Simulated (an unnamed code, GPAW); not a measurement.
## C2 in line between two Ag chains: relaxation, then transmission at several levels

Wanted: T(E) of C2 in line between two Ag chains at a relaxed geometry in two programs, beside the unrelaxed structure.

Main program and level: GPAW 26.7.0 and the unnamed code; unnamed-code plane waves; relaxation of the junction with the lead ends held, in the first sound run; inputs show where later runs differ.

**1. Starting point**

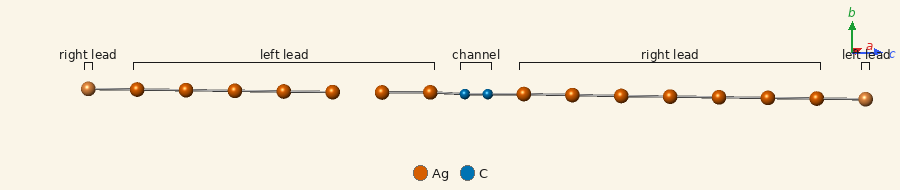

The starting structure, seen from the side, with the c axis across the page (silver orange, carbon blue). Some periodic images of atoms are drawn too.

The cell holds 16 atoms: 14 Ag and 2 C. Its edges and angles: a = 9.000 Å, b = 9.000 Å, c = 39.648 Å, α = 90.0°, β = 90.0°, γ = 90.0°. Regions: left lead, 7 atoms (7 Ag); channel, 2 atoms (2 C); right lead, 7 atoms (7 Ag). Vacuum lies along a and b. The structure is stacked along c, and the current runs across the ab planes.

**2. Relaxing the atoms**

Transmission follows bond lengths closely, so the atoms between the held lead ends are relaxed first, from a slightly shaken start that lets symmetry break.

The input, input.yaml:

```yaml
crystal:
  lattice:
    - [9.0, 0.0, 0.0]
    - [0.0, 9.0, 0.0]
    - [0.0, 0.0, 39.6484]
  atoms:
    - { symbol: Ag, position: [0.5, 0.5, 0.0335448593] }
    - { symbol: Ag, position: [0.5, 0.5, 0.1006345779] }
    - { symbol: Ag, position: [0.5, 0.5, 0.1677242966] }
    - { symbol: Ag, position: [0.5, 0.5, 0.2348140152] }
    - { symbol: Ag, position: [0.5, 0.5, 0.3019037338] }
    - { symbol: Ag, position: [0.4980175877, 0.5021026116, 0.3697798807] }
    - { symbol: Ag, position: [0.5034364058, 0.506059487, 0.4357917172] }
    - { symbol: C, position: [0.501813924, 0.4987792611, 0.4832844338] }
    - { symbol: C, position: [0.4976538029, 0.5004538745, 0.5149449854] }
    - { symbol: Ag, position: [0.4993617633, 0.5037341669, 0.5643484617] }
    - { symbol: Ag, position: [0.5019078122, 0.5011504081, 0.630873925] }
    - { symbol: Ag, position: [0.5, 0.5, 0.6980962662] }
    - { symbol: Ag, position: [0.5, 0.5, 0.7651859848] }
    - { symbol: Ag, position: [0.5, 0.5, 0.8322757034] }
    - { symbol: Ag, position: [0.5, 0.5, 0.8993654221] }
    - { symbol: Ag, position: [0.5, 0.5, 0.9664551407] }
kpoints:
  mp_grid: { grid: [1, 1, 2] }
hamiltonian:
  xc: pbe
scf:
  occupations: { method: fermi_dirac, width: 0.1 }
relax:
  f_tol: 0.03
  max_steps: 80
  constraints: [{ sites: [0, 1, 2, 3, 4, 11, 12, 13, 14, 15] }]
```

On the command line:

```sh
dft run input.yaml --threads 4 --pin off --max-ram 8192MiB --backend cpu --events-out ev --progress --plain --runs-dir out
```

Numbers of over 12 decimals in the logs are rounded to 6 here.

Output:

```text
Engine: dft, aarch64-unknown-linux-gnu
Pseudopotentials: kind: paw
Pseudopotential: Ag, paw, valence charge 19, recommended cutoff 420 eV (normal), Ag.paw
Pseudopotential: C, paw, valence charge 4, recommended cutoff 420 eV (normal), C.paw
Functional definition: PBE
  parameter kappa = 0.804
  parameter beta = 0.066725
  exchange = pbe_x(kappa = kappa, mu = beta*pi^2/3)
  correlation = pbe_c(beta = beta)
Crystal: 16 atoms, lattice volume = 3211.520 Å³
Basis set: ecut = 420 eV, 62705 PW (Γ), exchange–correlation on 128×128×540 points (8 copies of the dense FFT grid, shifted against one another)
Bands: 165, of which v1, the nominal top of the filled ones, is band 137 counted from 1 (136 counted from 0)
Symmetry: 1 space group operations
Space group: P1 (ITA 1), of the structure as read, at distance tolerance 1.5e-4 Å
k-points: 2
Non-local potential: Ag, projectors of the file, l = 0: 3, l = 1: 2, l = 2: 2, l = 3: 1
Non-local potential: C, projectors of the file, l = 0: 2, l = 1: 2, l = 2: 1
PAW form: soft (Blöchl's): semilocal exchange-correlation on the pseudo side does not see the compensation charge
PAW one-centre angular grid: Ag, 590 points (default); XC on 64 Gauss nodes
PAW one-centre angular grid: C, 110 points (default); XC on 64 Gauss nodes
Initial density: superposition of atomic densities (neutral atoms: chi_scale 0, normalization atom), corrected by the library's trained network
Initial wavefunctions: pseudopotential atomic-orbital guess
Functional: x = pbe(κ = 0.804, μ = 0.219515), c = pbe(β = 0.066725)
SCF iter   1: F=—  HF=-106746.274833 eV  |F-HF|=—  |Δ(HF+E_count)|=         —  Δρ=2.58e-3  dr2=3.98e0  ethr=1.77e-3  ⟨swp⟩=8.5  Hψ=1322  notcnv=0  defer=11
preconditioner: auto → LDOS  [insulator: Δε(μ)=0.265 eV  Ē_g=6.455 eV  σ=0.100 eV  W_gap=0.58  n_scr=330 (ndim 8)  ℏωp=8.3 eV  f_vac=0.789  D(μ)=5.86/eV (n_scr^D=6)  ε∞_Penn≈2.7  β→1.0]
SCF iter   2: F=—  HF=-106747.112328 eV  |F-HF|=—  |Δ(HF+E_count)|=   8.37e-1  Δρ=1.29e-2  dr2=4.66e1  ethr=1.45e-3  ⟨swp⟩=3.5  Hψ=431  notcnv=0  defer=33  recentre
SCF iter   3: F=—  HF=-106746.123728 eV  |F-HF|=—  |Δ(HF+E_count)|=   9.89e-1  Δρ=2.04e-3  dr2=2.41e0  ethr=1.45e-3  ⟨swp⟩=3.0  Hψ=439  notcnv=0  defer=15
SCF iter   4: F=—  HF=-106746.003806 eV  |F-HF|=—  |Δ(HF+E_count)|=   1.20e-1  Δρ=1.41e-3  dr2=4.37e-1  ethr=8.79e-4  ⟨swp⟩=1.0  Hψ=380  notcnv=0  defer=21
SCF iter   5: F=—  HF=-106745.980871 eV  |F-HF|=—  |Δ(HF+E_count)|=   2.29e-2  Δρ=6.26e-4  dr2=9.55e-2  ethr=1.59e-4  ⟨swp⟩=1.0  Hψ=297  notcnv=0  defer=21
SCF iter   6: F=—  HF=-106745.977312 eV  |F-HF|=—  |Δ(HF+E_count)|=   3.56e-3  Δρ=2.20e-4  dr2=1.07e-2  ethr=3.48e-5  ⟨swp⟩=1.0  Hψ=297  notcnv=0  defer=21
SCF iter   7: F=—  HF=-106745.977724 eV  |F-HF|=—  |Δ(HF+E_count)|=   4.13e-4  Δρ=6.66e-5  dr2=4.99e-4  ethr=3.90e-6  ⟨swp⟩=2.0  Hψ=403  notcnv=0  defer=21
SCF iter   8: F=—  HF=-106745.977762 eV  |F-HF|=—  |Δ(HF+E_count)|=   3.72e-5  Δρ=5.32e-5  dr2=4.12e-4  ethr=1.82e-7  ⟨swp⟩=2.0  Hψ=478  notcnv=0  defer=23
SCF iter   9: F=—  HF=-106745.977741 eV  |F-HF|=—  |Δ(HF+E_count)|=   2.08e-5  Δρ=1.95e-5  dr2=7.96e-5  ethr=1.50e-7  ⟨swp⟩=1.0  Hψ=297  notcnv=0  defer=23
SCF iter  10: F=-106745.977726 eV  HF=-106745.977740 eV  |F-HF|=1.41e-5  |Δ(HF+E_count)|=   5.09e-7  Δρ=8.74e-6  dr2=1.51e-5  ethr=8.21e-9  ⟨swp⟩=4.0  Hψ=1049  notcnv=0
SCF 1 converged in 10 iterations: F = -106745.977726 eV  dr2 = 1.51e-5
  greatest PAW one-centre occupation: 1.000 electrons in one spin orbital (limit 2), on the Ag atom at site 6 (counted from 0), in its partial waves of l = 0
relax step   1: F+E_penalty+E_count = -106745.97772606 eV  Δ(F+E_penalty+E_count) = +0.000e0 eV  max|allowed force component| = 2.314e0 eV/Å  Δτ_max = 0.0000 Å  (10 SCF iters, dr2 threshold 2.25e-5 eV, accepted)
Initial density: handed on by an earlier stage of this run
Initial wavefunctions: those handed on with the density
iter 1 solved again at ethr=3.33e-5 eV; its pass at ethr=3.10e-3 eV (dr2=9.12e-2 eV) is discarded
SCF iter   1: F=—  HF=-106746.107785 eV  |F-HF|=—  |Δ(HF+E_count)|=         —  Δρ=1.19e-3  dr2=1.02e-1  ethr=3.33e-5  ⟨swp⟩=2.0  Hψ=1062  notcnv=0  defer=33
preconditioner: auto → LDOS  [insulator: Δε(μ)=0.246 eV  Ē_g=6.360 eV  σ=0.100 eV  W_gap=0.53  n_scr=330 (ndim 8)  ℏωp=8.3 eV  f_vac=0.791  D(μ)=8.14/eV (n_scr^D=8)  ε∞_Penn≈2.7  β→1.0]
SCF iter   2: F=—  HF=-106746.104903 eV  |F-HF|=—  |Δ(HF+E_count)|=   2.88e-3  Δρ=8.93e-4  dr2=3.84e-2  ethr=3.33e-5  ⟨swp⟩=2.0  Hψ=548  notcnv=0  defer=33
SCF iter   3: F=—  HF=-106746.098527 eV  |F-HF|=—  |Δ(HF+E_count)|=   6.38e-3  Δρ=2.87e-4  dr2=4.96e-3  ethr=1.40e-5  ⟨swp⟩=2.0  Hψ=569  notcnv=0  defer=33
SCF iter   4: F=—  HF=-106746.097917 eV  |F-HF|=—  |Δ(HF+E_count)|=   6.10e-4  Δρ=1.46e-4  dr2=9.71e-4  ethr=1.81e-6  ⟨swp⟩=2.0  Hψ=490  notcnv=0  defer=33
SCF iter   5: F=—  HF=-106746.097928 eV  |F-HF|=—  |Δ(HF+E_count)|=   1.08e-5  Δρ=8.87e-5  dr2=3.30e-4  ethr=3.54e-7  ⟨swp⟩=2.0  Hψ=459  notcnv=0  defer=33
SCF iter   6: F=-106746.097980 eV  HF=-106746.097988 eV  |F-HF|=7.16e-6  |Δ(HF+E_count)|=   5.97e-5  Δρ=4.13e-5  dr2=6.96e-5  ethr=3.65e-8  ⟨swp⟩=3.0  Hψ=1229  notcnv=0
SCF 2 converged in 6 iterations: F = -106746.097980 eV  dr2 = 6.96e-5
relax step   2: F+E_penalty+E_count = -106746.09798040 eV  Δ(F+E_penalty+E_count) = -1.203e-1 eV  max|allowed force component| = 9.415e-1 eV/Å  Δτ_max = 0.1012 Å  (6 SCF iters, dr2 threshold 1.00e-4 eV, accepted)
SCF iter   1: F=—  HF=-106746.212883 eV  |F-HF|=—  |Δ(HF+E_count)|=         —  Δρ=2.07e-3  dr2=1.28e-1  ethr=1.60e-3  ⟨swp⟩=3.0  Hψ=683  notcnv=0  defer=32
preconditioner: auto → LDOS  [insulator: Δε(μ)=0.245 eV  Ē_g=6.345 eV  σ=0.100 eV  W_gap=0.53  n_scr=330 (ndim 8)  ℏωp=8.3 eV  f_vac=0.791  D(μ)=8.21/eV (n_scr^D=8)  ε∞_Penn≈2.7  β→1.0]
SCF iter   2: F=—  HF=-106746.189707 eV  |F-HF|=—  |Δ(HF+E_count)|=   2.32e-2  Δρ=1.22e-3  dr2=5.72e-2  ethr=4.69e-5  ⟨swp⟩=3.0  Hψ=662  notcnv=0  defer=33
SCF iter   3: F=—  HF=-106746.176431 eV  |F-HF|=—  |Δ(HF+E_count)|=   1.33e-2  Δρ=3.50e-4  dr2=6.43e-3  ethr=2.09e-5  ⟨swp⟩=2.0  Hψ=485  notcnv=0  defer=33
SCF iter   4: F=—  HF=-106746.176745 eV  |F-HF|=—  |Δ(HF+E_count)|=   3.14e-4  Δρ=2.14e-4  dr2=1.98e-3  ethr=2.35e-6  ⟨swp⟩=2.0  Hψ=602  notcnv=0  defer=33
SCF iter   5: F=—  HF=-106746.176620 eV  |F-HF|=—  |Δ(HF+E_count)|=   1.24e-4  Δρ=1.19e-4  dr2=6.43e-4  ethr=7.22e-7  ⟨swp⟩=2.0  Hψ=555  notcnv=0  defer=33
SCF iter   6: F=—  HF=-106746.176589 eV  |F-HF|=—  |Δ(HF+E_count)|=   3.19e-5  Δρ=6.53e-5  dr2=1.99e-4  ethr=2.35e-7  ⟨swp⟩=2.0  Hψ=485  notcnv=0  defer=33
SCF iter   7: F=—  HF=-106746.176662 eV  |F-HF|=—  |Δ(HF+E_count)|=   7.39e-5  Δρ=3.94e-5  dr2=5.77e-5  ethr=7.28e-8  ⟨swp⟩=2.0  Hψ=516  notcnv=0  defer=33
SCF iter   8: F=-106746.176673 eV  HF=-106746.176675 eV  |F-HF|=2.12e-6  |Δ(HF+E_count)|=   1.23e-5  Δρ=9.91e-6  dr2=4.05e-6  ethr=2.02e-8  ⟨swp⟩=4.5  Hψ=1047  notcnv=0
SCF 3 converged in 8 iterations: F = -106746.176673 eV  dr2 = 4.05e-6
relax step   3: F+E_penalty+E_count = -106746.17667264 eV  Δ(F+E_penalty+E_count) = -7.869e-2 eV  max|allowed force component| = 1.661e-1 eV/Å  Δτ_max = 0.2000 Å  (8 SCF iters, dr2 threshold 5.54e-5 eV, accepted)
[... from here on, the SCF cycles and remarks between the steps are left out ...]
relax step   4: F+E_penalty+E_count = -106746.27058749 eV  Δ(F+E_penalty+E_count) = -9.391e-2 eV  max|allowed force component| = 1.783e-1 eV/Å  Δτ_max = 0.2000 Å  (9 SCF iters, dr2 threshold 1.72e-6 eV, accepted)
relax step   5: F+E_penalty+E_count = -106746.35704200 eV  Δ(F+E_penalty+E_count) = -8.645e-2 eV  max|allowed force component| = 1.379e-1 eV/Å  Δτ_max = 0.1948 Å  (8 SCF iters, dr2 threshold 1.99e-6 eV, accepted)
relax step   6: F+E_penalty+E_count = -106746.38678650 eV  Δ(F+E_penalty+E_count) = -2.974e-2 eV  max|allowed force component| = 1.873e-1 eV/Å  Δτ_max = 0.2000 Å  (7 SCF iters, dr2 threshold 1.14e-5 eV, accepted)
relax step   7: F+E_penalty+E_count = -106746.38925086 eV  Δ(F+E_penalty+E_count) = -2.464e-3 eV  max|allowed force component| = 1.140e-2 eV/Å  Δτ_max = 0.0662 Å  (6 SCF iters, dr2 threshold 2.10e-5 eV, accepted)
relax step   8: F+E_penalty+E_count = -106746.38925929 eV  Δ(F+E_penalty+E_count) = -8.423e-6 eV  max|allowed force component| = 1.152e-2 eV/Å  Δτ_max = 0.0000 Å  (5 SCF iters, accepted)
relax step   9: F+E_penalty+E_count = -106746.38994684 eV  Δ(F+E_penalty+E_count) = -6.875e-4 eV  max|allowed force component| = 3.467e-2 eV/Å  Δτ_max = 0.0690 Å  (9 SCF iters, accepted)
relax step  10: F+E_penalty+E_count = -106746.39008722 eV  Δ(F+E_penalty+E_count) = -1.404e-4 eV  max|allowed force component| = 8.872e-3 eV/Å  Δτ_max = 0.0195 Å  (6 SCF iters, dr2 threshold 1.20e-6 eV, accepted)
iter 1 solved again at ethr=3.05e-10 eV; its pass at ethr=3.10e-3 eV (dr2=8.35e-7 eV) is discarded
SCF iter   1: F=—  HF=-106746.389977 eV  |F-HF|=—  |Δ(HF+E_count)|=         —  Δρ=5.18e-6  dr2=8.35e-7  ethr=3.05e-10  ⟨swp⟩=1.0  Hψ=776  notcnv=0  defer=27
preconditioner: auto → LDOS  [insulator: Δε(μ)=0.248 eV  Ē_g=6.292 eV  σ=0.100 eV  W_gap=0.54  n_scr=330 (ndim 8)  ℏωp=8.3 eV  f_vac=0.789  D(μ)=7.58/eV (n_scr^D=8)  ε∞_Penn≈2.8  β→1.0]
SCF iter   2: F=—  HF=-106746.390088 eV  |F-HF|=—  |Δ(HF+E_count)|=   1.11e-4  Δρ=7.60e-6  dr2=1.75e-6  ethr=3.05e-10  ⟨swp⟩=2.0  Hψ=575  notcnv=0  defer=27
SCF iter   3: F=-106746.390088 eV  HF=-106746.390088 eV  |F-HF|=1.45e-8  |Δ(HF+E_count)|=   4.70e-7  Δρ=1.24e-6  dr2=5.52e-8  ethr=3.65e-11  ⟨swp⟩=3.0  Hψ=1339  notcnv=0
SCF 11 converged in 3 iterations: F = -106746.390088 eV  dr2 = 5.52e-8
relax step  11: F+E_penalty+E_count = -106746.39008769 eV  Δ(F+E_penalty+E_count) = -4.715e-7 eV  max|allowed force component| = 9.471e-3 eV/Å  Δτ_max = 0.0000 Å  (3 SCF iters, accepted)
SCF converged after 3 iterations
Free energy (F): -106746.390088 eV
Harris-Foulkes:  -106746.390088 eV  (|F-HF|=1.45e-8)
Internal energy: -106746.122636 eV  (E = F + TS)
E sigma→0 (E₀):  -106746.256362 eV
Entropy (-TS):   -0.267452 eV (-16.716 meV/atom)
Fermi energy:    -3.534366 eV
--- Per-component energies (eV) ---
  E_band       = -8466.874587
  E_kinetic    = 7563.906346
  E_local      = -96807.152589  (includes V_loc(G=0)·N_el)
  E_nonlocal   = 1200.219197
  E_hartree    = 44382.944681
  E_xc         = -2650.729528
  E_vxc        = -3358.601891  (∫ρ·V_xc dr)
  E_paw        = -54858.293899  (= ΣΔE_a)
  E_vpaw       = -5831.151798  (= ΣTr[D̂ρ^β])
  E_aug_tail   = 0.004414  (compensation charges beyond the density's cutoff)
  E_ewald      = -5577.021258
  E_smearing   = -0.267452  (= −TS)
  E_closure    = 0.000000  (closes the sum)
  Σ components = -106746.390088   (vs F -106746.390088, Δ=0.00e0)
--- Forces (eV/Å), atoms counted from 1 ---
  atom   1  Ag    -0.00013597    -0.00014612     0.02922782
  atom   2  Ag     0.00059727     0.00046111    -0.03605508
  atom   3  Ag     0.00411705     0.00320318     0.05162544
  atom   4  Ag    -0.02391403    -0.01799559    -0.07234338
  atom   5  Ag     0.02448915     0.01508080     0.37064274
  atom   6  Ag    -0.00001930     0.00000097     0.00052881
  atom   7  Ag     0.00026655     0.00333090     0.00482102
  atom   8  C     -0.00146616    -0.00423054    -0.00947112
  atom   9  C      0.00203960    -0.00390202     0.00265755
  atom  10  Ag    -0.00129634     0.00180238     0.00309535
  atom  11  Ag    -0.00080525     0.00017759    -0.00096914
  atom  12  Ag    -0.01994363     0.02035943    -0.37092892
  atom  13  Ag     0.01991338    -0.02251994     0.07243740
  atom  14  Ag    -0.00343285     0.00396442    -0.05168976
  atom  15  Ag    -0.00049583     0.00057421     0.03608800
  atom  16  Ag     0.00010588    -0.00017033    -0.02923774
  max |Σ_I F_I| component: 4.29e-4 eV/Å
--- Relaxed structure (11 steps of the walk, 11 accepted, 0 SCFs on fresh bases) ---
  F+E_penalty+E_count = -106746.39008769 eV   max|allowed force component| = 9.471e-3 eV/Å
  atoms:
    - { symbol: Ag, position: [0.5, 0.5, 0.033545] }
    - { symbol: Ag, position: [0.5, 0.5, 0.1006345779] }
    - { symbol: Ag, position: [0.5, 0.5, 0.1677242966] }
    - { symbol: Ag, position: [0.5, 0.5, 0.234814] }
    - { symbol: Ag, position: [0.5, 0.5, 0.301904] }
    - { symbol: Ag, position: [0.436596, 0.452331, 0.367772] }
    - { symbol: Ag, position: [0.529603, 0.517806, 0.433496] }
    - { symbol: C, position: [0.507758, 0.505246, 0.484318] }
    - { symbol: C, position: [0.494514, 0.506923, 0.515738] }
    - { symbol: Ag, position: [0.476173, 0.524718, 0.566530] }
    - { symbol: Ag, position: [0.552680, 0.440350, 0.632245] }
    - { symbol: Ag, position: [0.5, 0.5, 0.698096] }
    - { symbol: Ag, position: [0.5, 0.5, 0.765186] }
    - { symbol: Ag, position: [0.5, 0.5, 0.832276] }
    - { symbol: Ag, position: [0.5, 0.5, 0.8993654221] }
    - { symbol: Ag, position: [0.5, 0.5, 0.966455] }
```

The job ended after 2.6 min (4 threads of Arm Neoverse V1, shared host; peak memory 4.5 GiB; 10 min of CPU time).

Step by step:

```csv
step,energy less that of the first step (eV),largest force component (eV/Å)
1,0.0000,2.3144
2,-0.1203,0.9415
3,-0.1989,0.1661
4,-0.2929,0.1783
5,-0.3793,0.1379
6,-0.4091,0.1873
7,-0.4115,0.0114
8,-0.4115,0.0115
9,-0.4122,0.0347
10,-0.4124,0.0089
11,-0.4124,0.0095
```

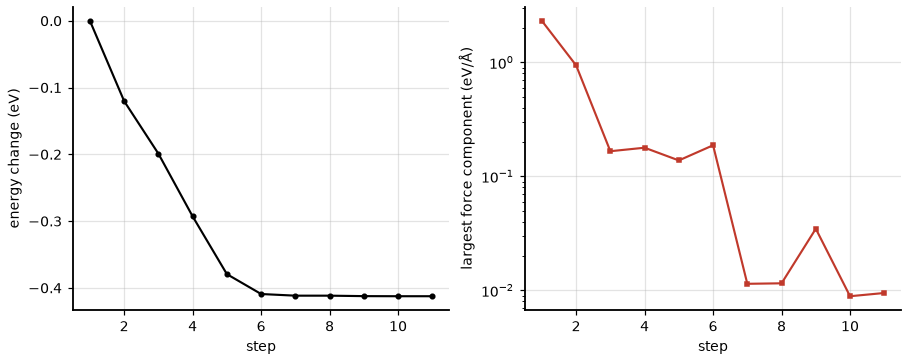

Energy and largest force along the relaxation.

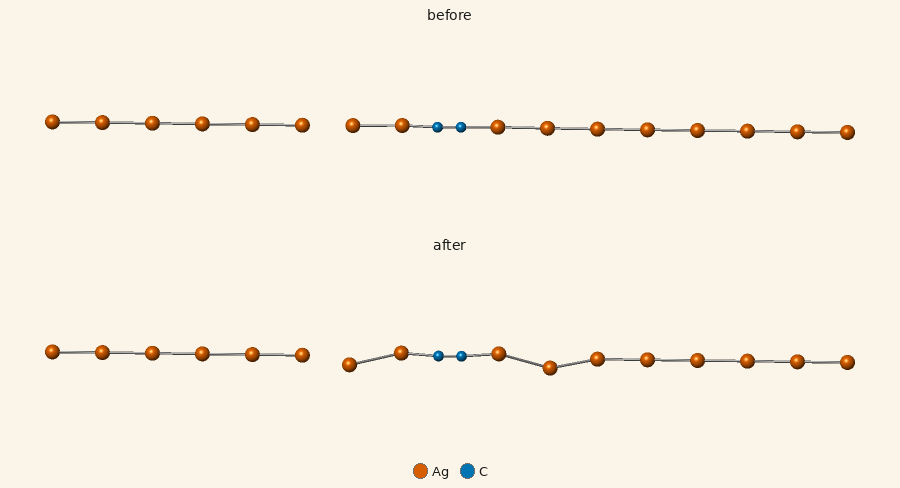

The structure before and after the relaxation, drawn at the same scale.

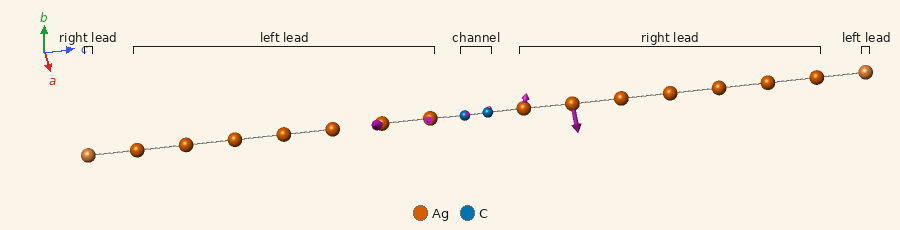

Displacements in the relaxation, exaggerated; the longest in the cell stands for 0.72 Å. Some periodic images of atoms are drawn too.

The atoms that moved most (Å):

```csv
atom,dx,dy,dz,length
Ag6,-0.553,-0.448,-0.080,0.716
Ag11,0.457,-0.547,0.054,0.715
Ag10,-0.209,0.189,0.087,0.294
Ag7,0.236,0.106,-0.091,0.274
C8,0.053,0.058,0.041,0.089
C9,-0.028,0.058,0.031,0.072
```

Numbers from this step:

| Property | Result |
| --- | --- |
| free energy | -106746.3901 eV |
| smearing term TS | 0.2675 eV |
| symmetry operations | 1 |

The relaxation lowered the energy of the cell by 0.412 eV.

(Continued in part 2 of 4.)

[Logs are printed without paths, hosts, clocks, repeated set-up lines and the standing remarks that a program may print on its own settings, such as how far it seeks lower states.]

[Hosts, paths, dates, database ids (printed as entryN), source tags and the programs' standing remarks are cut or masked in the printed files.]
